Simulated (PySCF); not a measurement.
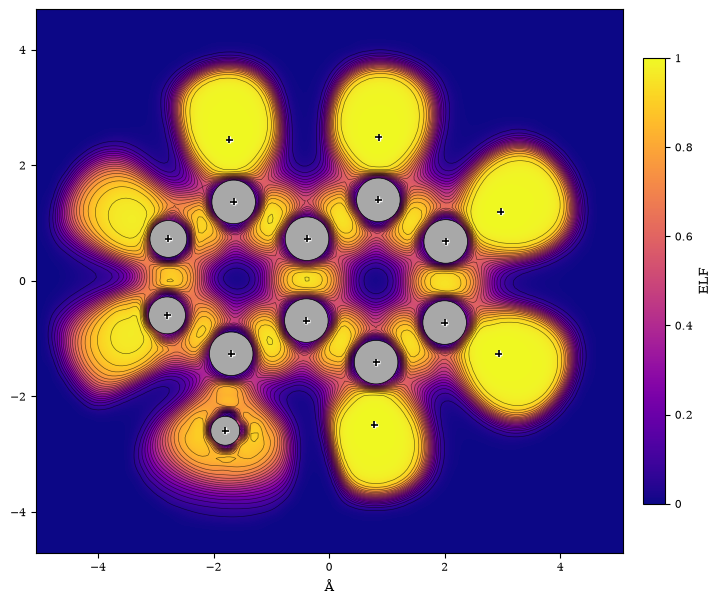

The electron localisation function on a plane through atoms (crosses mark nuclei in the plane; grey discs cover the cores).

The calculation used PBE0/pcSseg-1, SCF density, gas phase, non-relativistic (PySCF).

Candidates:
A. C₈H₅FN₂ (SMILES Fc1nncc2ccccc12)
B. C₆H₁₁FO (SMILES CC(C)CCC(=O)F)
C. C₅H₈O₂Si (SMILES CC#CCC(=O)O[SiH3])

Which candidate gave the map?

Candidate A: C₈H₅FN₂ on the molecular plane, which holds F, C, N and H. C–N (1.29 Å): the ELF peaks at about 0.90 between the atoms; a covalent bond. N–N (1.32 Å): the ELF peaks at about 0.90 between the atoms (a covalent bond).

Cost: 3 timed runs behind this (PBE0/pcSseg-1 NMR shielding; inputs of 16 to 19 atoms) needed 29 to 40 s of wall time each, on one thread of Arm Neoverse V2. The hosts were shared with other jobs.
